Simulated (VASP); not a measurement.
**Ba2NiTeO6 with PBEsol + U: from relaxation to properties**

Wanted: the relaxed cell of Ba2NiTeO6 and its properties. The steps: full relaxation (PBEsol + U), single point with fields (PBEsol + U), bands along the symmetry lines (PBEsol + U) and density of states (PBEsol + U). The start is a cell from a database of measured crystal structures.

Calculated with VASP 6.6.1; PBEsol, DFT+U (Ni d 4 eV), spin-polarised from an antiferromagnetic start; plane waves and PAW (Ba_sv, Ni, Te, O).

**1. Set-up**

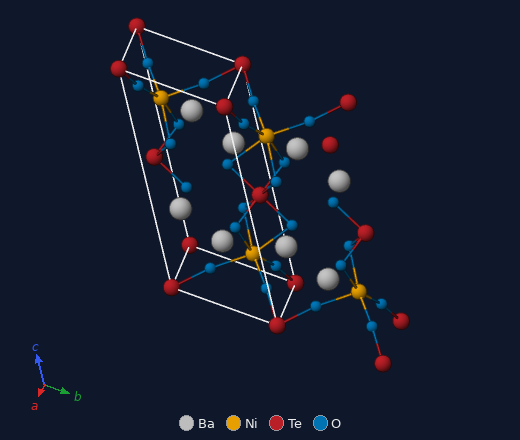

Start, viewed from a free direction; barium light grey, nickel orange, tellurium red, oxygen blue. 1×2×1 cells are drawn. Bonds to atoms that aren't drawn are left out. Some periodic images of atoms are drawn too.

**2. Full relaxation (PBEsol + U)**

Properties are meant for the cell that this level of theory prefers, so cell and atoms are relaxed first (ISIF = 3) until forces and stress are small; EDIFFG sets the threshold. PBEsol restores the gradient expansion of exchange and is tuned for the cells of solids. A Hubbard U penalises fractional filling of the localised shell, which semilocal functionals favour.

Input file INCAR:

```
SYSTEM = Ba2NiTeO6
PREC = Accurate
ENCUT = 520
EDIFF = 1E-06
NELM = 100
ISMEAR = 0
SIGMA = 0.05
LREAL = .FALSE.
ALGO = Normal
GGA = PS
NBANDS = 102
ISPIN = 2
MAGMOM = 0 0 0 0 1 -1 0 0 0 0 0 0 0 0 0 0 0 0 0 0
LDAU = .TRUE.
LDAUTYPE = 2
LDAUL = -1 2 -1 -1
LDAUU = 0 4 0 0
LDAUJ = 0 0 0 0
LDAUPRINT = 1
LASPH = .TRUE.
LMAXMIX = 4
LORBIT = 11
LWAVE = .FALSE.
LCHARG = .FALSE.
KPAR = 8
IBRION = 2
NSW = 60
ISIF = 3
EDIFFG = -0.01
```

Input file POSCAR:

```
Ba2NiTeO6
1.0
   -2.8985000000      5.0203492657      0.0000000000
    2.8985000000      5.0203492657      0.0000000000
   -2.8985000000     -1.6734497552     -9.5316633333
Ba Ni Te O
4 2 2 12
Direct
    0.2839600000      0.4320800000      0.1481200000
    0.7160400000      0.5679200000      0.8518800000
    0.1264600000      0.7470800000      0.6206200000
    0.8735400000      0.2529200000      0.3793800000
    0.4055000000      0.1890000000      0.7835000000
    0.5945000000      0.8110000000      0.2165000000
    0.5000000000      0.0000000000      0.5000000000
    0.0000000000      0.0000000000      0.0000000000
    0.1533000000      0.2344000000      0.6221000000
    0.6123000000      0.2344000000      0.6221000000
    0.6123000000      0.7754000000      0.6221000000
    0.8467000000      0.7656000000      0.3779000000
    0.3877000000      0.2246000000      0.3779000000
    0.3877000000      0.7656000000      0.3779000000
    0.2735000000      0.9220000000      0.1175000000
    0.8045000000      0.9220000000      0.1175000000
    0.8045000000      0.3910000000      0.1175000000
    0.7265000000      0.0780000000      0.8825000000
    0.1955000000      0.6090000000      0.8825000000
    0.1955000000      0.0780000000      0.8825000000
```

Input file KPOINTS:

```
Automatic mesh
0
Gamma
6 6 6
0 0 0
```

Potentials, in the order of the species: Ba_sv, Ni, Te and O (PBE family, release 64).

Run with:

```sh
mpirun -np 8 vasp_std
```

Output:

```text
[banner, memory and clock lines left out]
running    8 mpi-ranks, on    1 nodes
 distrk:  each k-point on    1 cores,    8 groups
 distr:  one band on    1 cores,    1 groups

 POSCAR found type information on POSCAR BaNiTeO
 POSCAR found :  4 types and      20 ions
|                                                                             |
|           W    W    AA    RRRRR   N    N  II  N    N   GGGG   !!!           |
|           W    W   A  A   R    R  NN   N  II  NN   N  G    G  !!!           |
|           W    W  A    A  R    R  N N  N  II  N N  N  G       !!!           |
|           W WW W  AAAAAA  RRRRR   N  N N  II  N  N N  G  GGG   !            |
|           WW  WW  A    A  R   R   N   NN  II  N   NN  G    G                |
|           W    W  A    A  R    R  N    N  II  N    N   GGGG   !!!           |
|                                                                             |
|     For optimal performance we recommend to set                             |
|       NCORE = 2 up to number-of-cores-per-socket                            |
|     NCORE specifies how many cores store one orbital (NPAR=cpu/NCORE).      |
|     This setting can greatly improve the performance of VASP for DFT.       |
|     The default, NCORE=1 might be grossly inefficient on modern             |
|     multi-core architectures or massively parallel machines. Do your        |
|     Unfortunately you need to use the default for GW and RPA                |
|     calculations (for HF NCORE is supported but not extensively tested      |
|     yet).                                                                   |
|                                                                             |

|                                                                             |
|               ----> ADVICE to this user running VASP <----                  |
|                                                                             |
|     You have a (more or less) 'large supercell' and for larger cells it     |
|     might be more efficient to use real-space projection operators.         |
|     Therefore, try LREAL= Auto in the INCAR file.                           |
|     Mind: For very accurate calculation, you might also keep the            |
|     reciprocal projection scheme (i.e. LREAL=.FALSE.).                      |
|                                                                             |

|                                                                             |
|               ----> ADVICE to this user running VASP <----                  |
|                                                                             |
|     You enforced a specific xc type in the INCAR file but a different       |
|     [... a line on the potential file left out ...]
|     I HOPE YOU KNOW WHAT YOU ARE DOING!                                     |
|                                                                             |

 LDA part: xc-table for (Slater+PW92), standard interpolation
 POSCAR, INCAR and KPOINTS ok, starting setup
 FFT: planning ... GRIDC
 FFT: planning ... GRID_SOFT
 FFT: planning ... GRID
 WAVECAR not read
 entering main loop
       N       E                     dE             d eps       ncg     rms          rms(c)
DAV:   1     0.142910503085E+04    0.14291E+04   -0.65533E+04 13056   0.141E+03
DAV:   2     0.484923112992E+02   -0.13806E+04   -0.12507E+04 14416   0.372E+02
DAV:   3    -0.131711242470E+03   -0.18020E+03   -0.17270E+03 14802   0.146E+02
DAV:   4    -0.141505606065E+03   -0.97944E+01   -0.96312E+01 16888   0.327E+01
DAV:   5    -0.141970148814E+03   -0.46454E+00   -0.46315E+00 19738   0.710E+00    0.499E+01
DAV:   6    -0.126613198308E+03    0.15357E+02   -0.11366E+02 19544   0.642E+01    0.397E+01
DAV:   7    -0.124913660583E+03    0.16995E+01   -0.25924E+01 17800   0.591E+01    0.169E+01
DAV:   8    -0.125743865512E+03   -0.83020E+00   -0.58765E+00 17904   0.932E+00    0.894E+00
DAV:   9    -0.125602178547E+03    0.14169E+00   -0.62755E-01 19184   0.143E+01    0.502E+00
DAV:  10    -0.125655516059E+03   -0.53338E-01   -0.32462E-01 18856   0.380E+00    0.237E+00
DAV:  11    -0.125651236522E+03    0.42795E-02   -0.14375E-01 17712   0.494E+00    0.560E-01
DAV:  12    -0.125652133268E+03   -0.89675E-03   -0.12972E-02 18408   0.905E-01    0.272E-01
DAV:  13    -0.125652372990E+03   -0.23972E-03   -0.21925E-03 19456   0.272E-01    0.127E-01
DAV:  14    -0.125652427903E+03   -0.54913E-04   -0.36739E-04 18752   0.311E-01    0.445E-02
DAV:  15    -0.125652443982E+03   -0.16079E-04   -0.22593E-04 17456   0.101E-01    0.240E-02
DAV:  16    -0.125652446448E+03   -0.24666E-05   -0.20071E-05 16760   0.159E-02    0.134E-02
DAV:  17    -0.125652446560E+03   -0.11169E-06   -0.89600E-07 11024   0.796E-03
   1 F= -.12565245E+03 E0= -.12565245E+03  d E =-.125652E+03  mag=     0.0000
 curvature:   0.00 expect dE= 0.000E+00 dE for cont linesearch  0.000E+00
 trial: gam= 0.00000 g(F)=  0.122E+00 g(S)=  0.219E-02 ort = 0.000E+00 (trialstep = 0.100E+01)
 search vector abs. value=  0.124E+00
 bond charge predicted
       N       E                     dE             d eps       ncg     rms          rms(c)
DAV:   1    -0.125628612245E+03    0.23834E-01   -0.30915E+01 13056   0.182E+01    0.324E+00
DAV:   2    -0.125698440309E+03   -0.69828E-01   -0.83783E-01 19376   0.585E+00    0.152E+00
DAV:   3    -0.125697098221E+03    0.13421E-02   -0.43099E-02 18508   0.216E+00    0.918E-01
DAV:   4    -0.125696077259E+03    0.10210E-02   -0.73038E-03 16520   0.304E-01    0.430E-01
DAV:   5    -0.125695595697E+03    0.48156E-03   -0.19820E-03 20960   0.518E-01    0.106E-01
DAV:   6    -0.125695664165E+03   -0.68468E-04   -0.95295E-04 19324   0.259E-01    0.738E-02
DAV:   7    -0.125695663803E+03    0.36165E-06   -0.90841E-05 19152   0.481E-02    0.452E-02
DAV:   8    -0.125695654469E+03    0.93347E-05   -0.30232E-05 18424   0.595E-02    0.148E-02
DAV:   9    -0.125695654225E+03    0.24339E-06   -0.81653E-06 18068   0.175E-02
   2 F= -.12569565E+03 E0= -.12569565E+03  d E =-.432077E-01  mag=     0.0000
[... from here on, the cycles between the ionic steps are left out ...]
   3 F= -.12569962E+03 E0= -.12569962E+03  d E =-.471765E-01  mag=     0.0000
   4 F= -.12571341E+03 E0= -.12571341E+03  d E =-.137906E-01  mag=    -0.0000
   5 F= -.12571450E+03 E0= -.12571450E+03  d E =-.148747E-01  mag=     0.0000
   6 F= -.12571716E+03 E0= -.12571716E+03  d E =-.266094E-02  mag=    -0.0000
   7 F= -.12571848E+03 E0= -.12571848E+03  d E =-.398437E-02  mag=     0.0000
   8 F= -.12571941E+03 E0= -.12571941E+03  d E =-.925193E-03  mag=    -0.0000
   9 F= -.12571942E+03 E0= -.12571942E+03  d E =-.937924E-03  mag=    -0.0000
  10 F= -.12571969E+03 E0= -.12571969E+03  d E =-.270755E-03  mag=    -0.0000
  11 F= -.12571970E+03 E0= -.12571970E+03  d E =-.275450E-03  mag=    -0.0000
 curvature:  -1.02 expect dE=-0.349E-03 dE for cont linesearch -0.101E-05
 trial: gam= 0.69063 g(F)=  0.264E-03 g(S)=  0.796E-04 ort = 0.264E-04 (trialstep = 0.112E+01)
 search vector abs. value=  0.714E-03
 bond charge predicted
       N       E                     dE             d eps       ncg     rms          rms(c)
DAV:   1    -0.125719580072E+03    0.11639E-03   -0.14834E-01 13056   0.131E+00    0.158E-01
DAV:   2    -0.125719939129E+03   -0.35906E-03   -0.42891E-03 16176   0.269E-01    0.755E-02
DAV:   3    -0.125719930499E+03    0.86305E-05   -0.12146E-04 19972   0.757E-02    0.434E-02
DAV:   4    -0.125719924630E+03    0.58693E-05   -0.26933E-05 17856   0.271E-02    0.243E-02
DAV:   5    -0.125719922405E+03    0.22249E-05   -0.86975E-06 16884   0.129E-02    0.765E-03
DAV:   6    -0.125719922240E+03    0.16481E-06   -0.19114E-06 11360   0.738E-03
  12 F= -.12571992E+03 E0= -.12571992E+03  d E =-.226683E-03  mag=     0.0000
 trial-energy change:   -0.000227  1 .order   -0.000223   -0.000405   -0.000042
 step:   1.2501(harm=  1.2501)  dis= 0.00294  next Energy=  -125.719922 (dE=-0.226E-03)
 reached required accuracy - stopping structural energy minimisation
```

The job ended after 24 min (8 MPI ranks of AMD EPYC 9R45, shared host; peak memory 12 GiB; 2.9 h of CPU time).

The logs omit lines about the potential files and the build; timing stands in the text.

(Continued in part 2 of 5.)

[Lines on the potential files, build, host, timing and source positions are cut from VASP's logs without a mark.]

[Logs are printed without paths, hosts, clocks, repeated set-up lines and the standing remarks that a program may print on its own settings, such as how far it seeks lower states.]

[Hosts, paths, dates, database ids (printed as entryN), source tags and the programs' standing remarks are cut or masked in the printed files.]

[A measured line is paired with the nearest computed mode of its activity, which favours agreement.]

[In band tables of VASP the shares of atoms and orbitals are scaled to a sum of 1 inside the atoms' spheres.]
